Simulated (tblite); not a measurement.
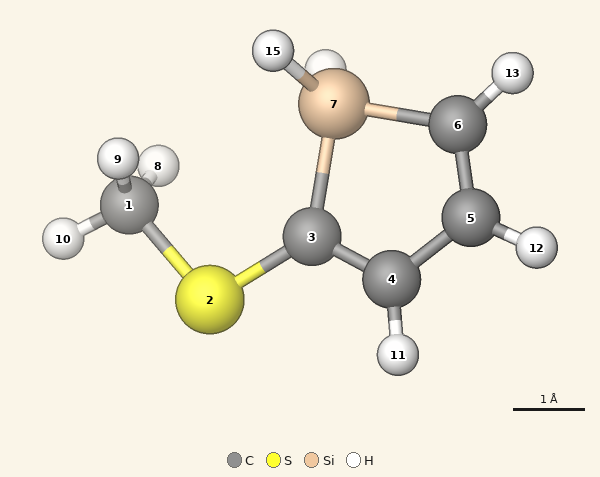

The input geometry (ball-and-stick view, seen at a tilt; atoms are numbered from 1 in the order of the input).

# Molecular dynamics, with input and output: C5H8SSi (part 1 of 3)

System: C5H8SSi.
Method: GFN2-xTB Langevin dynamics, gas phase (tblite 0.8.0).

It belongs to a series of runs on one base structure; here: H on C replaced by SCH3.

**Input file**
```
{"job": {"kind": "md", "xc": "GFN2-xTB", "basis": "xTB", "temperature": 300, "steps": 2000, "every": 50}, "charge": 0, "multiplicity": 1}
C      2.682667    -0.236615    -0.596012
S      1.496797     0.629491    -1.665914
C      0.003599     0.366334    -0.812807
C     -1.169029     0.872365    -1.245536
C     -2.322017     0.559600    -0.433672
C     -2.115809    -0.197779     0.657407
Si    -0.298246    -0.629137     0.784069
H      2.399785    -1.280953    -0.507868
H      2.704840     0.236635     0.380827
H      3.652665    -0.150483    -1.075827
H     -1.270439     1.474083    -2.135915
H     -3.291757     0.938566    -0.725884
H     -2.912699    -0.482397     1.323048
H      0.027062    -2.044897     0.599810
H      0.408168    -0.046824     1.926705
```

The first line tells a small driver script what to run in tblite; the rest is the geometry in Å.

Hardware: 1 CPU thread, shared host.

Run as:
```bash
OMP_NUM_THREADS=1 python <driver script> task.json out
```

**Output**
```
t/fs     T/K      E/eV
    0.0   239.3   -535.79747
   25.0   129.5   -535.36580
   50.0   223.2   -535.39748
   75.0   248.1   -535.22894
  100.0   207.4   -535.18385
  125.0   276.4   -535.35921
  150.0   220.0   -535.27308
  175.0   424.8   -535.27613
  200.0   387.0   -535.28905
  225.0   428.1   -535.34784
  250.0   344.2   -535.04070
  275.0   459.3   -535.28135
  300.0   445.5   -534.94907
  325.0   506.2   -534.44379
  350.0   818.7   -534.97718
  375.0   675.6   -534.83309
  400.0   457.0   -534.51518
  425.0   436.9   -534.77244
  450.0   570.1   -534.93538
  475.0   521.5   -535.25613
  500.0   482.5   -535.09184
  525.0   257.4   -534.85714
  550.0   313.6   -535.16356
  575.0   329.2   -535.03115
  600.0   265.7   -535.05620
  625.0   317.1   -535.03886
  650.0   359.2   -535.23760
  675.0   285.0   -535.42651
  700.0   305.2   -535.46499
  725.0   237.3   -535.31814
  750.0   218.2   -535.29057
  775.0   277.6   -535.23126
  800.0   234.7   -535.08263
  825.0   238.2   -535.10152
  850.0   333.1   -535.26344
  875.0   349.9   -535.14901
  900.0   218.3   -535.01549
  925.0   248.9   -534.84967
  950.0   365.1   -535.11549
  975.0   332.1   -535.23211
 1000.0   364.4   -535.01823
```

**Trajectory as extended XYZ (Å, eV, eV/Å), 41 frames, from step=0 to step=40**
```
15
Properties=species:S:1:pos:R:3:forces:R:3 step=0 time_fs=0.0 energy=-535.79747 temperature=239.3
C     2.6827   -0.2366   -0.5960   -0.0022   0.0022  -0.0027
S     1.4968    0.6295   -1.6659    0.0091  -0.0022  -0.0016
C     0.0036    0.3663   -0.8128    0.0003   0.0001   0.0011
C    -1.1690    0.8724   -1.2455   -0.0036   0.0012  -0.0020
C    -2.3220    0.5596   -0.4337   -0.0040   0.0006  -0.0006
C    -2.1158   -0.1978    0.6574    0.0033  -0.0049   0.0048
Si   -0.2982   -0.6291    0.7841   -0.0045  -0.0003   0.0056
H     2.3998   -1.2810   -0.5079    0.0011   0.0017  -0.0030
H     2.7048    0.2366    0.3808   -0.0010  -0.0042   0.0013
H     3.6527   -0.1505   -1.0758    0.0001   0.0027   0.0025
H    -1.2704    1.4741   -2.1359   -0.0034   0.0019  -0.0009
H    -3.2918    0.9386   -0.7259    0.0001   0.0004  -0.0026
H    -2.9127   -0.4824    1.3230    0.0060   0.0032  -0.0032
H     0.0271   -2.0449    0.5998   -0.0026   0.0004   0.0042
H     0.4082   -0.0468    1.9267    0.0013  -0.0027  -0.0030
15
Properties=species:S:1:pos:R:3:forces:R:3 step=1 time_fs=25.0 energy=-535.36580 temperature=129.5
C     2.6988   -0.2272   -0.6104   -0.1044  -2.8310  -2.8779
S     1.5348    0.5864   -1.7070   -1.2599   0.5319   0.3676
C     0.0036    0.4633   -0.7436    0.8851  -0.3138  -0.6449
C    -1.1623    0.9127   -1.2337   -0.9256   0.1971   0.2903
C    -2.3503    0.5669   -0.4158    0.0944  -0.4297  -0.0181
C    -2.1434   -0.2089    0.6828    0.7128   0.4535  -1.4555
Si   -0.3233   -0.6258    0.7943    0.0864  -0.8997  -1.1755
H     2.3066   -1.2723   -0.5167    0.5038   0.7111   0.1972
H     2.7639    0.2330    0.2806    0.2152   1.4986   2.8475
H     3.6718   -0.2860   -1.1251   -0.4143   0.1849   0.1932
H    -1.2538    1.4968   -2.1571   -0.0632  -0.3113   0.5068
H    -3.3765    0.8303   -0.7278    0.8000   0.1289   0.0548
H    -2.9168   -0.6179    1.2709   -0.6391  -0.0531   0.4503
H     0.1909   -2.0234    0.4335   -0.4962   0.7492   0.2688
H     0.2639   -0.1768    1.9940    0.6050   0.3834   0.9953
15
Properties=species:S:1:pos:R:3:forces:R:3 step=2 time_fs=50.0 energy=-535.39748 temperature=223.2
C     2.6800   -0.2659   -0.6116    0.8544   1.7994   0.4153
S     1.4697    0.5616   -1.7148    1.1746   0.0957  -0.2350
C     0.0494    0.4783   -0.7978   -1.4998  -0.5701   1.2974
C    -1.1496    0.9813   -1.1845   -0.5409  -0.9536   0.4748
C    -2.3357    0.5379   -0.4300    1.3126   0.6361   0.6581
C    -2.1170   -0.2280    0.6485    0.5616  -0.0871   1.0804
Si   -0.2896   -0.6082    0.8023    0.0327   0.5729  -0.7578
H     2.3769   -1.2371   -0.3899   -0.5267  -1.5463   0.0689
H     2.7837    0.2730    0.3542   -0.2225  -0.0470  -0.6370
H     3.6712   -0.2571   -1.0843   -0.4808   0.0015  -0.0925
H    -1.2875    1.5938   -2.0419   -0.0519   0.3147  -0.5144
H    -3.2895    0.9671   -0.5725   -0.7574   0.3127  -0.6944
H    -2.8083   -0.4823    1.4611   -0.0425   0.1421  -0.8836
H    -0.1302   -1.9685    0.3951    0.2791  -0.8616  -0.1743
H     0.5328   -0.3381    1.9787   -0.0925   0.1908  -0.0058
15
Properties=species:S:1:pos:R:3:forces:R:3 step=3 time_fs=75.0 energy=-535.22894 temperature=248.1
C     2.6538   -0.2398   -0.6175    0.8265  -0.3610   2.5654
S     1.4729    0.5103   -1.7186   -0.4253   0.3860  -0.0682
C    -0.0197    0.4773   -0.7818    0.5422  -0.5375  -0.3713
C    -1.1850    1.0313   -1.1575   -0.1845   0.5644  -1.0862
C    -2.3083    0.6439   -0.3396   -0.0890   0.1601  -0.5588
C    -2.1227   -0.1697    0.6813    1.5171  -1.6023   0.9385
Si   -0.2450   -0.6523    0.7411   -0.8771   0.7891   0.6264
H     2.4722   -1.2885   -0.3468   -0.8626   0.2053  -0.0198
H     2.7788    0.3257    0.4154   -0.1942  -0.7722  -2.1511
H     3.6089   -0.3762   -1.1061    0.2661   0.8951  -0.2953
H    -1.3783    1.6602   -2.0792    0.4883  -0.7398   1.2381
H    -3.2959    0.8920   -0.6081   -0.9027   0.7251  -0.4739
H    -2.9229   -0.6338    1.2423    0.1248   0.3332   0.0367
H     0.0598   -2.0970    0.6404   -0.0389   0.4250  -0.0704
H     0.4505    0.0782    1.8553   -0.1906  -0.4704  -0.3101
15
Properties=species:S:1:pos:R:3:forces:R:3 step=4 time_fs=100.0 energy=-535.18385 temperature=207.4
C     2.6370   -0.1841   -0.5698    0.6088  -3.1980  -1.0050
S     1.4809    0.5534   -1.7464   -0.5082  -0.1583   0.7718
C    -0.0279    0.3457   -0.8379    0.8679   0.3552  -0.4678
C    -1.1981    0.9301   -1.1626    1.4278   0.8228  -0.9991
C    -2.2430    0.7094   -0.2690   -2.9736   0.1771   0.3141
C    -2.0869   -0.2268    0.6616    1.0125  -0.1452   0.5435
Si   -0.2942   -0.6361    0.7423    0.7218  -2.3928  -0.7566
H     2.3657   -1.2668   -0.3104   -0.4101   1.4381  -0.1608
H     2.8701    0.3191    0.3170   -0.1977   1.0611   0.9898
H     3.5850   -0.4090   -1.0789   -0.1081   0.7258  -0.2959
H    -1.3011    1.6360   -1.9654   -0.0527   0.0077  -0.3340
H    -3.2392    1.1872   -0.3826    0.7738  -0.0790  -0.1882
H    -2.7147   -0.4359    1.4659   -1.2339  -0.1847   0.6739
H     0.1279   -2.1205    0.5236   -0.4243   1.0417   0.0794
H     0.4138   -0.2257    1.8949    0.4959   0.5284   0.8350
15
Properties=species:S:1:pos:R:3:forces:R:3 step=5 time_fs=125.0 energy=-535.35921 temperature=276.4
C     2.6487   -0.1898   -0.5504    0.5847  -0.5976  -0.2784
S     1.4901    0.5791   -1.7241    0.0597  -0.3928   0.0452
C    -0.0113    0.3479   -0.8761   -0.5479   0.1536   0.2478
C    -1.2098    0.9104   -1.2222    1.8155  -0.6942   0.2628
C    -2.2465    0.6785   -0.3113   -2.4935  -0.1931   1.3044
C    -2.1044   -0.1690    0.7315    0.4715  -0.3450   0.0505
Si   -0.2858   -0.6729    0.7406   -0.4033   1.9369   0.3801
H     2.3874   -1.1742   -0.2021   -0.8301  -0.2355   0.0380
H     2.8077    0.4513    0.2743   -0.1896   0.7454   0.9193
H     3.6362   -0.3668   -0.9538    0.1647   0.3993  -0.8525
H    -1.4397    1.4060   -2.1220    0.1652   0.7064  -0.7598
H    -3.2156    1.1914   -0.4199    0.4055  -0.2286  -0.3779
H    -2.9192   -0.5206    1.3833    0.6147   0.5891  -0.4064
H    -0.0844   -2.0403    0.6074    0.3730  -1.7769  -0.2967
H     0.5052   -0.1241    1.8724   -0.1904  -0.0670  -0.2764
15
Properties=species:S:1:pos:R:3:forces:R:3 step=6 time_fs=150.0 energy=-535.27308 temperature=220.0
C     2.6585   -0.2301   -0.5872    2.7998   2.0029  -0.0102
S     1.4831    0.5487   -1.6973    0.1336   0.2038  -0.3954
C    -0.0062    0.3511   -0.8454   -1.0336   0.1054   0.1483
C    -1.1868    0.9571   -1.1746    0.7488   0.2068  -1.1045
C    -2.3591    0.5805   -0.4190    2.1653  -0.3498   1.4262
C    -2.0603   -0.0594    0.7288   -0.6948  -0.8725   0.8376
Si   -0.2812   -0.6546    0.7405    0.3563   0.0713   0.7574
H     2.4191   -1.1832   -0.2878   -1.1391  -1.8287   0.8476
H     2.9214    0.4520    0.2660   -0.6600  -0.6411  -0.5429
H     3.6670   -0.3841   -1.0789   -1.0901   0.4923  -0.1607
H    -1.2377    1.7146   -1.9799   -0.1153  -0.6832   0.4148
H    -3.3319    0.8640   -0.5998   -1.6127   0.8493  -0.7929
H    -2.8190   -0.3295    1.4989    0.5641   0.1861  -0.8876
H    -0.0802   -2.1426    0.7078   -0.0763   0.6814  -0.0825
H     0.5439    0.0121    1.8222   -0.3462  -0.4239  -0.4552
15
Properties=species:S:1:pos:R:3:forces:R:3 step=7 time_fs=175.0 energy=-535.27613 temperature=424.8
C     2.6621   -0.3449   -0.7033    1.4548  -0.1108   1.0341
S     1.4545    0.5826   -1.6601    0.4157  -0.0672  -0.3516
C    -0.0198    0.3524   -0.8008    0.3395   0.8192  -0.5951
C    -1.1542    0.9249   -1.2544   -0.6750   0.5099  -0.0221
C    -2.2930    0.6193   -0.4093   -0.7214  -1.3762   1.7607
C    -2.0803   -0.1509    0.7393    1.4722   1.8486  -2.8332
Si   -0.2771   -0.5712    0.7934   -0.1549  -1.6664  -0.3183
H     2.3809   -1.3766   -0.4203   -0.2046   0.7165  -0.2707
H     2.9727    0.2287    0.2085   -0.6510  -0.4538  -0.5101
H     3.6077   -0.4014   -1.2726   -0.6175  -0.0098  -0.1728
H    -1.1823    1.5886   -2.1572   -0.2354  -0.8422   0.9910
H    -3.3576    0.8395   -0.5829    0.7877   0.3536  -0.5478
H    -2.8224   -0.5587    1.3206   -1.4672  -0.3875   0.9981
H    -0.1059   -1.9921    0.2899   -0.0215   0.4212   0.4367
H     0.6093   -0.2982    1.8837    0.2786   0.2449   0.4009
15
Properties=species:S:1:pos:R:3:forces:R:3 step=8 time_fs=200.0 energy=-535.28905 temperature=387.0
C     2.7080   -0.3635   -0.7818   -2.3339  -1.8878   0.5684
S     1.4743    0.5816   -1.7459   -0.2138  -0.0381   0.4110
C    -0.0026    0.4352   -0.7638    1.8993  -1.4378   0.8913
C    -1.1635    0.8718   -1.2019   -1.6165  -0.0075  -0.1747
C    -2.3279    0.6447   -0.3733   -0.2185  -1.2290   1.6376
C    -2.1457   -0.1228    0.7537    0.7494   0.7692  -0.6791
Si   -0.2598   -0.6081    0.8536   -1.4579   1.2439  -0.3549
H     2.2453   -1.4273   -0.5986    0.9879   1.8496  -0.2516
H     2.9543    0.1069    0.1416   -0.2103   0.3352   0.7063
H     3.5840   -0.4304   -1.3406    1.1701  -0.2351  -1.1237
H    -1.2520    1.2580   -2.1788   -0.3047   0.7909  -0.7670
H    -3.3441    0.9726   -0.5984    0.5416   0.2505  -0.3173
H    -2.9359   -0.2405    1.5143    0.5776  -0.1120  -0.6938
H    -0.0783   -2.0437    0.7392    0.2119  -0.0817  -0.0168
H     0.3458    0.1658    1.9314    0.2178  -0.2102   0.1644
15
Properties=species:S:1:pos:R:3:forces:R:3 step=9 time_fs=225.0 energy=-535.34784 temperature=428.1
C     2.7029   -0.3316   -0.8391    0.1011   0.1841  -0.2630
S     1.4483    0.5381   -1.8051   -0.1399   0.2524  -0.1700
C     0.0215    0.2700   -0.8480    1.0291  -0.9081   1.6467
C    -1.1335    0.8474   -1.1164   -0.2890   2.0233  -2.5140
C    -2.2680    0.6666   -0.3060   -0.6949   0.2092  -0.2058
C    -2.0546   -0.0517    0.7890   -2.5444  -0.3306   1.9047
Si   -0.3393   -0.5474    0.8945    3.3628  -1.5311  -0.1371
H     2.3434   -1.3246   -0.7421   -0.0838  -0.9549   0.1795
H     2.7890    0.1255    0.1219    0.0695   0.3102   0.5799
H     3.6629   -0.3141   -1.3459   -0.1356   0.0988  -0.1651
H    -1.1991    1.5481   -1.9578   -0.2064  -0.3242   0.0099
H    -3.2000    1.0978   -0.6326   -0.1704   0.0141   0.1811
H    -2.8264   -0.2657    1.5575    0.4765   0.1832  -0.7505
H     0.1139   -1.9954    0.8446   -0.4906   0.5647  -0.0819
H     0.5427   -0.0265    1.9652   -0.2840   0.2089  -0.2144
15
Properties=species:S:1:pos:R:3:forces:R:3 step=10 time_fs=250.0 energy=-535.04070 temperature=344.2
C     2.6945   -0.3709   -0.9312    2.5401   4.1709   0.3157
S     1.3659    0.4820   -1.8441    0.3825  -0.3005   0.1320
C    -0.0418    0.3001   -0.8027    1.8996  -0.9673   0.4204
C    -1.1641    0.9092   -1.1309    0.0676   0.7640  -0.2833
C    -2.2130    0.7812   -0.1723   -1.4994   1.9125  -2.7760
C    -2.0613    0.0236    0.8657    2.0940  -1.5597   1.3660
Si   -0.2259   -0.5958    0.8900   -1.0669   1.2730  -0.5878
H     2.5614   -1.3412   -0.7916   -1.1526  -4.1247   0.3794
H     2.8412    0.0945    0.0980   -0.2302  -0.2329  -1.2676
H     3.7134   -0.2953   -1.4774   -1.7275   0.3726   0.5439
H    -1.2212    1.5047   -2.0255   -0.3640   0.1235  -0.0540
H    -3.0930    1.3351   -0.5035   -0.3437  -0.3442   0.5370
H    -2.8495   -0.2862    1.4728   -0.8575  -0.0746   1.0635
H    -0.2701   -2.0131    0.7884    0.2896  -0.8515   0.0044
H     0.6976    0.0975    1.7822   -0.0317  -0.1612   0.2066
15
Properties=species:S:1:pos:R:3:forces:R:3 step=11 time_fs=275.0 energy=-535.28135 temperature=459.3
C     2.6443   -0.4128   -0.9001    0.6718  -0.6112   0.1527
S     1.3677    0.4376   -1.8941   -0.5075  -0.3724   0.9379
C    -0.0569    0.4244   -0.7815    1.9956  -0.8021  -0.2692
C    -1.2137    0.9851   -1.1094   -0.4913  -0.3624   0.1367
C    -2.2208    0.8248   -0.0547   -0.6215   2.1787  -2.8099
C    -1.9798    0.0730    0.9629    1.9095  -1.8751   1.9273
Si   -0.2084   -0.6427    0.7973   -0.8198  -0.2590  -0.1333
H     2.5948   -1.5170   -0.8528   -0.6497   0.4747  -0.2541
H     2.6911   -0.0652    0.1382   -0.1299   0.2451  -0.4315
H     3.5951   -0.2290   -1.4144   -0.2262   0.3368   0.1806
H    -1.3429    1.4574   -2.0716   -0.3876   0.2276   0.2648
H    -3.1135    1.4007   -0.1497   -0.5863   0.4214  -0.1234
H    -2.5286    0.1222    1.8726   -0.5555  -0.3580   0.2219
H     0.0137   -2.0900    0.4663   -0.1409   0.6234   0.0894
H     0.3663   -0.3135    2.0849    0.5393   0.1324   0.1101
15
Properties=species:S:1:pos:R:3:forces:R:3 step=12 time_fs=300.0 energy=-534.94907 temperature=445.5
C     2.5569   -0.3946   -0.8958   -1.5263  -3.9254  -0.0403
S     1.3327    0.4598   -1.8897    0.3071   0.0282   0.0246
C     0.0001    0.4005   -0.8169   -0.0323  -0.3570   0.8822
C    -1.1207    1.1085   -0.9655   -0.9807   0.3713   0.1960
C    -2.2141    0.8450   -0.0232    0.6944   0.0526  -0.5658
C    -1.8823   -0.0095    0.9469   -2.2662  -0.4337   1.4488
Si   -0.2410   -0.6572    0.7540    3.1865  -1.9968  -1.0178
H     2.3107   -1.6042   -0.7463    0.0347   2.7200  -0.4269
H     2.6680   -0.0354    0.0799    0.1307   0.8343   1.0101
H     3.4346   -0.4454   -1.4460    1.6470   0.3898  -0.8521
H    -1.1963    1.8249   -1.7424   -0.4594   0.5106  -0.5855
H    -3.2028    1.2536   -0.1193   -0.0208   0.2748  -0.2241
H    -2.5390   -0.4947    1.6764   -0.1679   0.7833  -0.3138
H    -0.1005   -2.0700    0.2471   -0.3618   0.3624   0.1688
H     0.9060   -0.6327    1.6609   -0.1849   0.3857   0.2958
```

Run time: the tblite run behind this (15 atoms in its input) took 50 s of wall time on one thread (processor not recorded).
